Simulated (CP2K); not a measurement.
# 3-ethynylpyridine: bond lengths and angles

3-ethynylpyridine (C₇H₅N), its geometry optimised with PBE in CP2K. Hydrogen atoms carry no label.

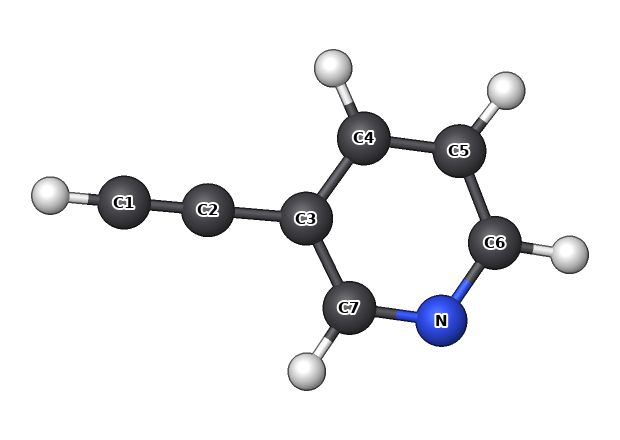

All atoms other than hydrogen lie in one plane, to within 0.01 Å. Among the bonds without hydrogen the shortest is a C–C bond with 1.215 Å, the longest a C–C bond with 1.423 Å.

| bond | length (Å) |
| --- | --- |
| C1–C2 | 1.215 |
| C2–C3 | 1.423 |
| C3–C4 | 1.408 |
| C3–C7 | 1.414 |
| C4–C5 | 1.392 |
| C5–C6 | 1.399 |
| C6–N | 1.347 |
| N–C7 | 1.339 |

```
   angle  degrees
C1–C2–C3    179.7
C2–C3–C4    121.4
C2–C3–C7    121.0
C4–C3–C7    117.6
C3–C4–C5    118.8
C4–C5–C6    118.9
 C5–C6–N    123.5
 C6–N–C7    117.2
 C3–C7–N    124.0
```

Run time: 3.4 min on 2 threads of Arm Neoverse V1, shared host (CP2K, relaxation, PBE, C7H5N, 13 atoms, basis TZV2P-MOLOPT).
